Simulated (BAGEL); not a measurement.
# UHF/3-21G (density fitting with qzvpp-jkfit) run of C4H3S (SMILES [c]1cccs1)

Aim: the energy change on altering one bond length of C4H3S at UHF/3-21G (density fitting with qzvpp-jkfit), from 2 runs. 

The results are computed with BAGEL 1.2.2.

2 further runs of the same task are left out: 2 that didn't finish. Runs told in other sessions of the task aren't counted.

## (1) Starting point

C4H3S has 8 atoms, charge 0, and is taken as a doublet. As SMILES, `[c]1cccs1`. The shape is that of a PBE0-D4/def2-TZVP optimisation.

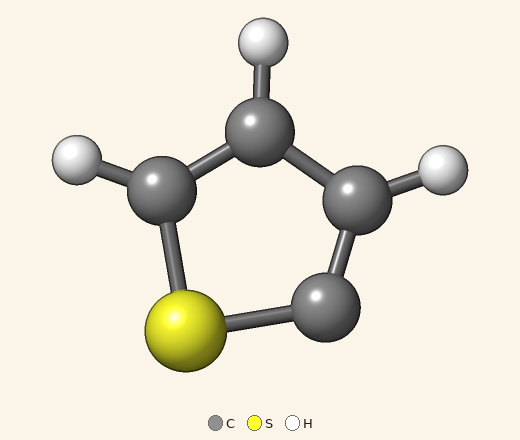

The structure, seen from a chosen angle (carbon grey, sulfur yellow, hydrogen white).

## (2) The energy at UHF/3-21G (density fitting with qzvpp-jkfit)

Contents of calc.json:

```json
{ "bagel": [

{
  "title": "molecule",
  "basis": "3-21g",
  "df_basis": "qzvpp-jkfit",
  "angstrom": true,
  "geometry": [
    { "atom": "C", "xyz": [      -0.858500,       1.320200,       0.270300 ] },
    { "atom": "C", "xyz": [       0.290400,       0.823000,       0.775800 ] },
    { "atom": "C", "xyz": [       0.588100,      -0.417900,       0.134800 ] },
    { "atom": "C", "xyz": [      -0.336000,      -0.778300,      -0.799700 ] },
    { "atom": "S", "xyz": [      -1.596900,       0.385100,      -0.925600 ] },
    { "atom": "H", "xyz": [       0.894500,       1.284900,       1.543800 ] },
    { "atom": "H", "xyz": [       1.461300,      -1.014100,       0.367400 ] },
    { "atom": "H", "xyz": [      -0.350600,      -1.660000,      -1.422700 ] }
  ]
},

{ "title": "uhf", "nopen": 1 },

{ "title": "print", "file": "orbitals.molden", "orbitals": true }

]}
```

Launch:

```bash
$ BAGEL_NUM_THREADS=1 BAGEL calc.json > calc.out
```

Standard output:

```text
* using 1 threads per process

  ===============================================================
  ===============================================================

  *** Geometry ***

  { "atom" : "C", "xyz" : [     -1.622330,      2.494816,      0.510793 ] },
  { "atom" : "C", "xyz" : [      0.548776,      1.555245,      1.466050 ] },
  { "atom" : "C", "xyz" : [      1.111348,     -0.789717,      0.254735 ] },
  { "atom" : "C", "xyz" : [     -0.634948,     -1.470774,     -1.511214 ] },
  { "atom" : "S", "xyz" : [     -3.017704,      0.727734,     -1.749131 ] },
  { "atom" : "H", "xyz" : [      1.690360,      2.428109,      2.917359 ] },
  { "atom" : "H", "xyz" : [      2.761457,     -1.916371,      0.694285 ] },
  { "atom" : "H", "xyz" : [     -0.662538,     -3.136945,     -2.688513 ] },

  Number of auxiliary basis functions:      482

  Since a DF basis is specified, we compute 2- and 3-index integrals:
    o Being stored without compression. Storage requirement is 0.012 GB

  Number of basis functions:       55
  Number of electrons      :       43

    * METHOD: MOLECULE                             0.19

  *** Open-shell HF ***

  === Nuclear Repulsion ===
   193.5746207242

      * DIIS with orbital gradients will be used.

  === UHF iteration (3-21g) ===
      0       -547.71288215          0.02819653           0.09
      1       -547.78782524          0.01165360           0.09
      2       -547.80006418          0.00683646           0.09
      3       -547.80467897          0.00199999           0.09
      4       -547.80650100          0.00054135           0.09
      5       -547.80736075          0.00026750           0.09
      6       -547.80830221          0.00012768           0.09
      7       -547.80914616          0.00010822           0.09
      8       -547.80981036          0.00010674           0.09
      9       -547.80974595          0.00010697           0.09
     10       -547.81033661          0.00010933           0.09
     11       -547.81076746          0.00011159           0.09
     12       -547.81018200          0.00011238           0.09
     13       -547.81055805          0.00011072           0.09
     14       -547.81322536          0.00011981           0.09
     15       -547.81267363          0.00011516           0.09
     16       -547.81376713          0.00015723           0.09
     17       -547.81407124          0.00021180           0.09
     18       -547.81107435          0.00011472           0.09
     19       -547.81205377          0.00011028           0.09
     20       -547.81381136          0.00012659           0.09
     21       -547.81395325          0.00012220           0.09
     22       -547.81407559          0.00008022           0.09
     23       -547.81408033          0.00003358           0.09
     24       -547.81408286          0.00001406           0.09
     25       -547.81408096          0.00000838           0.09
     26       -547.81408405          0.00000646           0.09
     27       -547.81408380          0.00000578           0.09
     28       -547.81408606          0.00000309           0.09
     29       -547.81408620          0.00000109           0.09
     30       -547.81408619          0.00000067           0.09
     31       -547.81408620          0.00000016           0.09
     32       -547.81408620          0.00000014           0.09
     33       -547.81408620          0.00000010           0.09
     34       -547.81408620          0.00000003           0.09
     35       -547.81408620          0.00000002           0.09
     36       -547.81408620          0.00000001           0.10
     37       -547.81408620          0.00000001           0.09
    * SCF iteration converged.

    * S^2 (UHF) is 1.1764

    * Permanent dipole moment:
           (   -0.530755,     0.341861,    -0.155631) a.u.

    * METHOD: UHF                                  3.62

    * METHOD: PRINT                                0.01

  ===============================================================
```

Run time: 4.2 s. Hardware: 1 thread of Arm Neoverse V1, shared host; peak memory 0.086 GiB.

## (3) The distorted shape

Contents of input.json:

```json
{ "bagel" : [

{
  "title" : "molecule",
  "basis" : "3-21g",
  "df_basis" : "qzvpp-jkfit",
  "angstrom" : true,
  "geometry" : [
    { "atom" : "C", "xyz" : [   -1.039713,    1.181643,    0.039921 ] },
    { "atom" : "C", "xyz" : [    0.109187,    0.684443,    0.545421 ] },
    { "atom" : "C", "xyz" : [    0.406887,   -0.556457,   -0.095579 ] },
    { "atom" : "C", "xyz" : [   -0.517213,   -0.916857,   -1.030079 ] },
    { "atom" : "S", "xyz" : [   -1.778113,    0.246543,   -1.155979 ] },
    { "atom" : "H", "xyz" : [    0.894500,    1.284900,    1.543800 ] },
    { "atom" : "H", "xyz" : [    1.280087,   -1.152657,    0.137021 ] },
    { "atom" : "H", "xyz" : [   -0.531813,   -1.798557,   -1.653079 ] }
  ]
},
{
  "title" : "uhf",
  "nopen" : 1
},
{
  "title" : "print",
  "file" : "orbitals.molden",
  "orbitals" : true
}

]}
```

Launch:

```bash
$ BAGEL_NUM_THREADS=1 BAGEL input.json > input.out
```

Standard output:

```text
* using 1 threads per process

  ===============================================================
  ===============================================================

  *** Geometry ***

  { "atom" : "C", "xyz" : [     -1.964773,      2.232982,      0.075440 ] },
  { "atom" : "C", "xyz" : [      0.206334,      1.293410,      1.030696 ] },
  { "atom" : "C", "xyz" : [      0.768905,     -1.051551,     -0.180618 ] },
  { "atom" : "C", "xyz" : [     -0.977391,     -1.732609,     -1.946567 ] },
  { "atom" : "S", "xyz" : [     -3.360147,      0.465899,     -2.184484 ] },
  { "atom" : "H", "xyz" : [      1.690360,      2.428109,      2.917359 ] },
  { "atom" : "H", "xyz" : [      2.419014,     -2.178206,      0.258932 ] },
  { "atom" : "H", "xyz" : [     -1.004981,     -3.398780,     -3.123867 ] },

  Number of auxiliary basis functions:      482

  Since a DF basis is specified, we compute 2- and 3-index integrals:
    o Being stored without compression. Storage requirement is 0.012 GB

  Number of basis functions:       55
  Number of electrons      :       43

    * METHOD: MOLECULE                             0.19

  *** Open-shell HF ***

  === Nuclear Repulsion ===
   192.2760671475

      * DIIS with orbital gradients will be used.

  === UHF iteration (3-21g) ===
      0       -547.66727407          0.02754971           0.09
      1       -547.74174497          0.01082382           0.09
      2       -547.75350136          0.00632722           0.09
      3       -547.75758847          0.00206382           0.09
      4       -547.75944952          0.00054492           0.09
      5       -547.76029030          0.00028532           0.09
      6       -547.76134936          0.00013180           0.09
      7       -547.76225209          0.00011474           0.09
      8       -547.76296869          0.00011384           0.09
      9       -547.76264547          0.00011493           0.09
     10       -547.76361032          0.00011656           0.09
     11       -547.76403557          0.00011934           0.09
     12       -547.76354679          0.00012030           0.09
     13       -547.76353794          0.00012047           0.09
     14       -547.76253510          0.00012427           0.09
     15       -547.76367912          0.00011945           0.09
     16       -547.76749066          0.00020847           0.09
     17       -547.76740582          0.00020080           0.09
     18       -547.76494517          0.00013108           0.09
     19       -547.76434538          0.00009940           0.09
     20       -547.76408891          0.00009644           0.09
     21       -547.76491636          0.00009482           0.09
     22       -547.76699971          0.00007914           0.09
     23       -547.76716055          0.00007075           0.09
     24       -547.76710513          0.00005699           0.09
     25       -547.76746526          0.00004405           0.09
     26       -547.76746498          0.00004142           0.09
     27       -547.76769578          0.00003022           0.09
     28       -547.76769992          0.00001127           0.09
     29       -547.76770263          0.00000797           0.09
     30       -547.76770642          0.00000389           0.09
     31       -547.76770702          0.00000198           0.09
     32       -547.76770710          0.00000098           0.09
     33       -547.76770710          0.00000043           0.09
     34       -547.76770711          0.00000028           0.09
     35       -547.76770711          0.00000016           0.09
     36       -547.76770711          0.00000008           0.09
     37       -547.76770711          0.00000005           0.09
     38       -547.76770711          0.00000004           0.09
     39       -547.76770711          0.00000003           0.09
     40       -547.76770711          0.00000001           0.09
     41       -547.76770711          0.00000001           0.09
    * SCF iteration converged.

    * S^2 (UHF) is 1.2048

    * Permanent dipole moment:
           (   -0.514448,     0.366468,    -0.126476) a.u.

    * METHOD: UHF                                  4.01

    * METHOD: PRINT                                0.01

  ===============================================================
```

Wall time 4.5 s (1 thread of Arm Neoverse V1, shared host); peak memory 0.087 GiB.

## (4) What came out

At UHF/3-21G (density fitting with qzvpp-jkfit):

| quantity | value |
| --- | --- |
| first shape: total energy | -547.81409 Eh |
| first shape: dipole moment | 1.65 D |
| first shape: ⟨S²⟩ | 1.176 |
| distorted shape: total energy | -547.76771 Eh |
| distorted shape: dipole moment | 1.64 D |
| distorted shape: ⟨S²⟩ | 1.205 |
| energy change with the C2–H6 bond stretched from 1.081 to 1.405 Å | 1.262 eV |

In words: With the C2–H6 bond stretched from 1.081 to 1.405 Å the energy rises by 1.26 eV (122 kJ/mol). The first shape isn't relaxed at this level, so the change isn't measured from a minimum. ⟨S²⟩ (first shape) is 1.18 where a pure doublet has 0.75: the reference is spin-contaminated. ⟨S²⟩ (distorted shape) is 1.20 where a pure doublet has 0.75: the reference is spin-contaminated.
